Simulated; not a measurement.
**Run report: AlNH4F2, nudged elastic band**

- system: AlNH4F2
- method: RKS PBE-D4/6-31G*

It belongs to a series of runs on one base structure; here: band between the two ends. Figures and captions count atoms from 1; the log counts them from 0 in places.

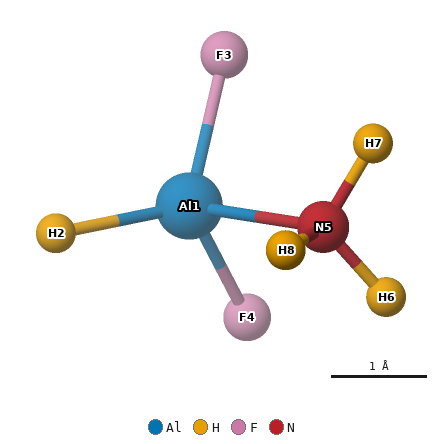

*The starting structure (ball-and-stick view, seen at a tilt; atoms are numbered from 1 in the order of the input). Sticks mark near contacts.*

Bond lengths as drawn: Al–F 1.69 Å, Al–H 1.60 Å, Al–N 2.06 Å and H–N 1.03 Å.

Input:
```yaml
crystal:
  periodic: [false, false, false]
  atoms:
    - { symbol: Al, position_ang: [0.011414, -0.042653, 0.205237] }
    - { symbol: H, position_ang: [-0.236624, 0.894186, 1.479773] }
    - { symbol: F, position_ang: [1.544503, -0.040148, -0.494044] }
    - { symbol: F, position_ang: [-1.26574, -0.273154, -0.869613] }
    - { symbol: "N", position_ang: [0.068717, -1.96258, 0.959185] }
    - { symbol: H, position_ang: [-0.668246, -2.51997, 0.508442] }
    - { symbol: H, position_ang: [0.976275, -2.386244, 0.727205] }
    - { symbol: H, position_ang: [-0.0623, -2.015538, 1.976515] }
basis:
  gaussian: { orbitals: "6-31G*" }
hamiltonian:
  xc: pbe
  dispersion: d4
neb:
  order_check: false
  images: 5
  f_tol: 0.05
  max_iterations: 60
  final_atoms:
    - { symbol: Al, position_ang: [0.10789071, -0.67391946, -0.15597033] }
    - { symbol: H, position_ang: [-0.25566885, 0.51803006, 2.0105393] }
    - { symbol: F, position_ang: [1.4961705, 0.22921093, -0.30554732] }
    - { symbol: F, position_ang: [-1.32185708, -0.01993731, -0.69737228] }
    - { symbol: "N", position_ang: [0.16730683, -2.34186164, 0.45148845] }
    - { symbol: H, position_ang: [-0.62089378, -2.98601379, 0.40493] }
    - { symbol: H, position_ang: [1.03304076, -2.84635484, 0.63507389] }
    - { symbol: H, position_ang: [-0.23799008, -0.22525495, 2.14955828] }
  initial_path:
    images:
      - { positions_ang: [[0.011414, -0.042653, 0.205237], [-0.236624, 0.894186, 1.479773], [1.544503, -0.040148, -0.494044], [-1.26574, -0.273154, -0.869613], [0.068717, -1.96258, 0.959185], [-0.668246, -2.51997, 0.508442], [0.976275, -2.386244, 0.727205], [-0.0623, -2.015538, 1.976515]] }
      - { positions_ang: [[0.01041346, -0.02789511, 0.13762211], [-0.17344537, 0.59439498, 1.62370656], [1.52827068, -0.02156359, -0.59592304], [-1.32045115, -0.18421609, -0.87467861], [0.07808522, -2.00998867, 0.87204051], [-0.578897, -2.63490645, 0.38925], [0.86286575, -2.37438168, 1.01034356], [-0.03884257, -1.68754439, 1.93033891]] }
      - { positions_ang: [[0.00941293, -0.01313721, 0.07000723], [-0.11026675, 0.29460396, 1.76764011], [1.51203835, -0.00297918, -0.69780208], [-1.37516231, -0.09527818, -0.87974421], [0.08745343, -2.05739733, 0.78489601], [-0.48954801, -2.74984291, 0.27005801], [0.74945649, -2.36251936, 1.29348213], [-0.01538515, -1.35955079, 1.88416281]] }
      - { positions_ang: [[0.00841239, 0.00162068, 0.00239234], [-0.04708812, -0.00518706, 1.91157367], [1.49580603, 0.01560523, -0.79968112], [-1.42987346, -0.00634027, -0.88480982], [0.09682165, -2.104806, 0.69775152], [-0.40019901, -2.86477936, 0.15086601], [0.63604724, -2.35065703, 1.57662069], [0.00807228, -1.03155718, 1.83798672]] }
      - { positions_ang: [[0.04157183, -0.22355937, -0.05039522], [-0.11661503, 0.16921865, 1.94456221], [1.49592752, 0.08680713, -0.63496985], [-1.393868, -0.01087262, -0.82233064], [0.12031671, -2.18382455, 0.61566383], [-0.47376393, -2.90519084, 0.23555401], [0.76837841, -2.51588964, 1.26277176], [-0.07394851, -0.76278977, 1.94184391]] }
      - { positions_ang: [[0.07473127, -0.44873941, -0.10318277], [-0.18614194, 0.34362435, 1.97755076], [1.49604901, 0.15800903, -0.47025859], [-1.35786254, -0.01540496, -0.75985146], [0.14381177, -2.26284309, 0.53357614], [-0.54732886, -2.94560231, 0.32024201], [0.90070958, -2.68112224, 0.94892282], [-0.15596929, -0.49402236, 2.0457011]] }
      - { positions_ang: [[0.10789071, -0.67391946, -0.15597033], [-0.25566885, 0.51803006, 2.0105393], [1.4961705, 0.22921093, -0.30554732], [-1.32185708, -0.01993731, -0.69737228], [0.16730683, -2.34186164, 0.45148845], [-0.62089378, -2.98601379, 0.40493], [1.03304076, -2.84635484, 0.63507389], [-0.23799008, -0.22525495, 2.14955828]] }
```

Command:
```bash
dft run input.yaml --threads 1 --pin off --max-ram 2048MiB --backend cpu --events-out ev --progress --plain --runs-dir out
```

Output:
```
Engine: dft, x86_64-unknown-linux-gnu
Functional definition: PBE
  parameter kappa = 0.804
  parameter beta = 0.06672455060314922
  exchange = pbe_x(kappa = kappa, mu = beta*pi^2/3)
  correlation = pbe_c(beta = beta)
824 factors; their error is unknown
mean field evaluation 1: about -13570.9899 eV, gradient 7.0e1 eV
mean field evaluation 2: about -13551.1472 eV, gradient 1.3e2 eV
mean field evaluation 4: about -13579.1790 eV, gradient 6.6e0 eV
mean field evaluation 8: about -13579.2587 eV, gradient 3.2e-2 eV
mean field evaluation 16: about -13579.2261 eV, gradient 7.5e-5 eV
mean field -13579.22612811 eV, -499.0273558779 hartree, gradient 7.5e-5 eV, S^2 0.000000; 0 other end points of the search recorded, 0 dependent functions left out
the calculation of the forces begins
reference -13579.22617595 eV, -499.0273576362 hartree; 21, 21 occupied and 51, 51 virtual orbitals, 824 factors
824 factors; their error is unknown
mean field evaluation 32: about -13578.3562 eV, gradient 1.8e-5 eV
mean field -13578.35620813 eV, -498.9953869083 hartree, gradient 1.8e-5 eV, S^2 0.000000; 0 other end points of the search recorded, 0 dependent functions left out
[... from here on the field's lines of each further geometry are left out, up to the last ...]
NEB iter   1: max|band force component| = 9.021e0 eV/Å  barrier→ = 3.7046 eV  barrier← = 2.8420 eV  Δτ_max = 0.2000 Å  (179 SCF iters)
NEB iter   2: max|band force component| = 2.983e0 eV/Å  barrier→ = 2.3096 eV  barrier← = 1.4470 eV  Δτ_max = 0.2000 Å  (158 SCF iters)
NEB iter   3: max|band force component| = 3.515e0 eV/Å  barrier→ = 1.8701 eV  barrier← = 1.0075 eV  Δτ_max = 0.1007 Å  (149 SCF iters)
NEB iter   4: max|band force component| = 6.470e-1 eV/Å  barrier→ = 1.5698 eV  barrier← = 0.7072 eV  Δτ_max = 0.1907 Å  (132 SCF iters)
NEB iter   5: max|band force component| = 1.232e0 eV/Å  barrier→ = 1.2748 eV  barrier← = 0.4122 eV  Δτ_max = 0.0804 Å  (138 SCF iters)
NEB iter   6: max|band force component| = 6.455e-1 eV/Å  barrier→ = 1.2753 eV  barrier← = 0.4127 eV  CI = image 4  Δτ_max = 0.0978 Å  (134 SCF iters)
NEB iter   7: max|band force component| = 7.397e-1 eV/Å  barrier→ = 1.3694 eV  barrier← = 0.5068 eV  CI = image 4  Δτ_max = 0.0968 Å  (133 SCF iters)
NEB iter   8: max|band force component| = 7.017e-1 eV/Å  barrier→ = 1.4314 eV  barrier← = 0.5688 eV  CI = image 4  Δτ_max = 0.0971 Å  (134 SCF iters)
NEB iter   9: max|band force component| = 3.050e-1 eV/Å  barrier→ = 1.4214 eV  barrier← = 0.5588 eV  CI = image 4  Δτ_max = 0.0406 Å  (129 SCF iters)
NEB iter  10: max|band force component| = 1.337e-1 eV/Å  barrier→ = 1.4173 eV  barrier← = 0.5547 eV  CI = image 4  Δτ_max = 0.0388 Å  (134 SCF iters)
NEB iter  11: max|band force component| = 1.109e-1 eV/Å  barrier→ = 1.4145 eV  barrier← = 0.5519 eV  CI = image 4  Δτ_max = 0.0465 Å  (132 SCF iters)
NEB iter  12: max|band force component| = 6.646e-2 eV/Å  barrier→ = 1.4110 eV  barrier← = 0.5484 eV  CI = image 4  Δτ_max = 0.0220 Å  (130 SCF iters)
the calculation of the forces begins
reference -13578.25718700 eV, -498.9917479490 hartree; 21, 21 occupied and 51, 51 virtual orbitals, 824 factors
824 factors; their error is unknown
mean field -13577.81288279 eV, -498.9754200705 hartree, gradient 1.3e-5 eV, S^2 0.000000; 1 other end points of the search recorded, 0 dependent functions left out
the calculation of the forces begins
reference -13577.81293207 eV, -498.9754218813 hartree; 21, 21 occupied and 51, 51 virtual orbitals, 824 factors
NEB iter  13: max|band force component| = 4.652e-2 eV/Å  barrier→ = 1.4108 eV  barrier← = 0.5482 eV  CI = image 4  Δτ_max = 0.0000 Å  (262 SCF iters)
```

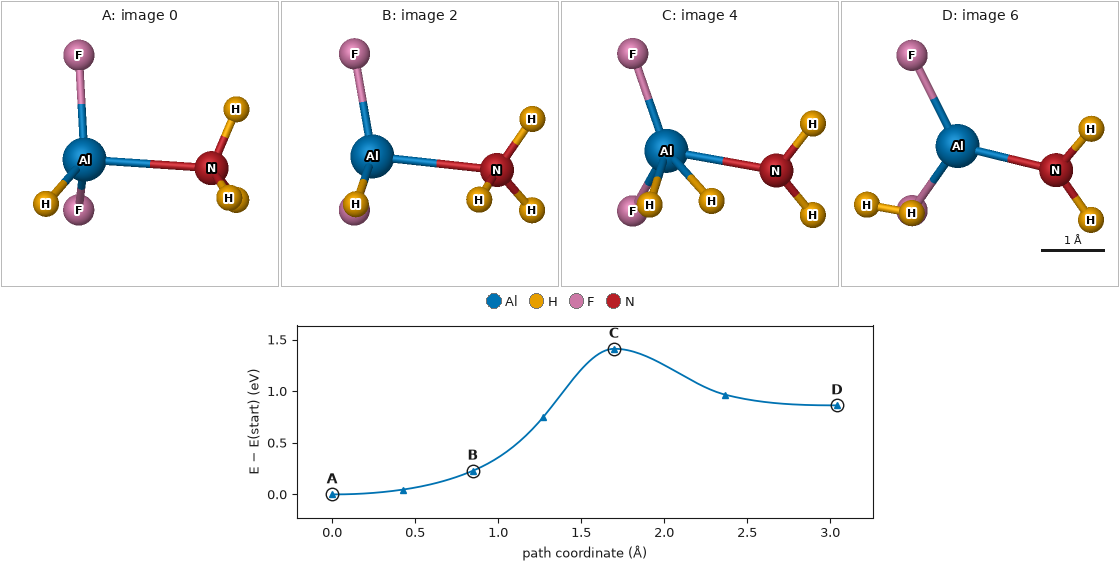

*Images of the last band (counted from 0; ball-and-stick, seen at a tilt) above the energy along the path; the line is a cubic interpolation that uses the forces.*

The highest image is number 4, 1.411 eV above the start and 0.548 eV above the end (the climbing image); the end lies 0.863 eV above the start. The path is 3.04 Å long. The band converged in 13 iterations.

```
Total energy: -13577.92465609 eV, -498.9795276636 hartree
Atom 0 at     0.064848    -0.354722    -0.008686 Å, force    -0.009588    -0.012018    -0.008717 eV/Å
Atom 1 at    -0.210294     0.050123     1.747718 Å, force    -0.007557    -0.010859    -0.022498 eV/Å
Atom 2 at     1.541070     0.262772    -0.467160 Å, force     0.002019     0.010110    -0.004863 eV/Å
Atom 3 at    -1.314124     0.013915    -0.865841 Å, force     0.006883     0.011177     0.004439 eV/Å
Atom 4 at     0.102688    -2.064328     0.788436 Å, force    -0.005348     0.030031     0.002877 eV/Å
Atom 5 at    -0.676030    -2.722619     0.686833 Å, force     0.001526    -0.002663     0.000098 eV/Å
Atom 6 at     0.980447    -2.579635     0.908073 Å, force    -0.005877    -0.001607     0.013095 eV/Å
Atom 7 at    -0.120607    -0.951606     1.703327 Å, force     0.017941    -0.024170     0.015568 eV/Å
Dipole moment:     0.003710    -0.659352     0.383077 e Å
this run last wrote the band of iteration 13 to [file]
```

The last band as extended XYZ (Å, eV, eV/Å):
```
8
Properties=species:S:1:pos:R:3:forces:R:3 image=0 energy=-13579.33539
Al    0.0114   -0.0427    0.2052    0.0014  -0.0087  -0.0080
H    -0.2366    0.8942    1.4798    0.0008  -0.0041  -0.0032
F     1.5445   -0.0401   -0.4940   -0.0005   0.0039   0.0032
F    -1.2657   -0.2732   -0.8696   -0.0008   0.0043   0.0033
N     0.0687   -1.9626    0.9592   -0.0003  -0.0006   0.0025
H    -0.6682   -2.5200    0.5084    0.0009   0.0037   0.0019
H     0.9763   -2.3862    0.7272   -0.0019   0.0041   0.0014
H    -0.0623   -2.0155    1.9765    0.0004  -0.0026  -0.0011
8
Properties=species:S:1:pos:R:3:forces:R:3 image=1 energy=-13579.28909
Al    0.0270   -0.0663    0.1461   -0.0067   0.0162   0.0367
H    -0.2233    0.6596    1.5556   -0.0067   0.1321  -0.0289
F     1.5523    0.0688   -0.5475    0.0036  -0.0487   0.0030
F    -1.2604   -0.1554   -0.9315    0.0048  -0.0482   0.0045
N     0.0702   -1.9799    0.9249   -0.0073   0.0184   0.0184
H    -0.6809   -2.5997    0.5958    0.0063   0.0329  -0.0522
H     0.9659   -2.4740    0.8243    0.0036   0.0352  -0.0525
H    -0.0827   -1.7992    1.9249    0.0024  -0.1380   0.0710
8
Properties=species:S:1:pos:R:3:forces:R:3 image=2 energy=-13579.10575
Al    0.0402   -0.1057    0.0959   -0.0207   0.1510   0.0879
H    -0.2132    0.4195    1.6051   -0.0180   0.3596  -0.0884
F     1.5665    0.1520   -0.5492   -0.0045  -0.0729  -0.0564
F    -1.2681   -0.0647   -0.9526    0.0312  -0.0703  -0.0478
N     0.0740   -2.0048    0.8833   -0.0139   0.0438   0.0127
H    -0.6989   -2.6533    0.6891    0.0109   0.0341  -0.0731
H     0.9562   -2.5301    0.9209    0.0050   0.0376  -0.0689
H    -0.0888   -1.5591    1.8002    0.0101  -0.4829   0.2339
8
Properties=species:S:1:pos:R:3:forces:R:3 image=3 energy=-13578.58396
Al    0.0497   -0.2144    0.0412   -0.0949   0.7695   0.2833
H    -0.2054    0.2031    1.6527   -0.0101   0.5707  -0.3537
F     1.5645    0.2017   -0.5245    0.0446  -0.1108  -0.1594
F    -1.2979   -0.0311   -0.9279    0.0219  -0.1139  -0.1502
N     0.0831   -2.0185    0.8699   -0.0976   0.2409   0.2855
H    -0.6971   -2.6772    0.7454   -0.0286   0.1687   0.1139
H     0.9615   -2.5439    0.9706   -0.0255   0.1791   0.1357
H    -0.0905   -1.2659    1.6652    0.1901  -1.7042  -0.1551
8
Properties=species:S:1:pos:R:3:forces:R:3 image=4 energy=-13577.92461
Al    0.0648   -0.3547   -0.0087   -0.0096  -0.0120  -0.0087
H    -0.2103    0.0501    1.7477   -0.0076  -0.0109  -0.0225
F     1.5411    0.2628   -0.4672    0.0020   0.0101  -0.0049
F    -1.3141    0.0139   -0.8658    0.0069   0.0112   0.0044
N     0.1027   -2.0643    0.7884   -0.0053   0.0300   0.0029
H    -0.6760   -2.7226    0.6868    0.0015  -0.0027   0.0001
H     0.9804   -2.5796    0.9081   -0.0059  -0.0016   0.0131
H    -0.1206   -0.9516    1.7033    0.0179  -0.0242   0.0156
8
Properties=species:S:1:pos:R:3:forces:R:3 image=5 energy=-13578.36975
Al    0.1008   -0.5678   -0.1431    0.0249  -0.1805  -0.1270
H    -0.2466    0.2056    1.9402   -0.0247   0.1253   0.1040
F     1.5096    0.2768   -0.3977    0.0070   0.0267   0.0485
F    -1.3106    0.0383   -0.7801   -0.0064   0.0133   0.0579
N     0.1449   -2.2058    0.5671    0.0056  -0.0872  -0.1222
H    -0.6591   -2.8303    0.5887    0.0172  -0.0728  -0.0469
H     1.0034   -2.6989    0.8040    0.0169  -0.0678  -0.0483
H    -0.1745   -0.5641    1.9136   -0.0404   0.2430   0.1340
8
Properties=species:S:1:pos:R:3:forces:R:3 image=6 energy=-13578.47279
Al    0.1079   -0.6739   -0.1560    0.0037  -0.0176   0.0114
H    -0.2557    0.5180    2.0105   -0.0019   0.0251   0.0033
F     1.4962    0.2292   -0.3055    0.0021   0.0024  -0.0040
F    -1.3219   -0.0199   -0.6974   -0.0048   0.0055  -0.0044
N     0.1673   -2.3419    0.4515   -0.0078  -0.0269  -0.0148
H    -0.6209   -2.9860    0.4049    0.0071   0.0188   0.0029
H     1.0330   -2.8464    0.6351    0.0007   0.0144   0.0043
H    -0.2380   -0.2253    2.1496    0.0009  -0.0217   0.0012
```

Key numbers:

- outcome: converged
- highest image above the start: 1.411 eV
- highest image above the end: 0.548 eV
- hardware: 1 thread of Intel Xeon (Sapphire Rapids), 16 GiB of memory available, shared host
- wall time: 92 s
- peak memory: 0.14 GiB

Whether the highest image is a saddle point, and of what order, was not checked.
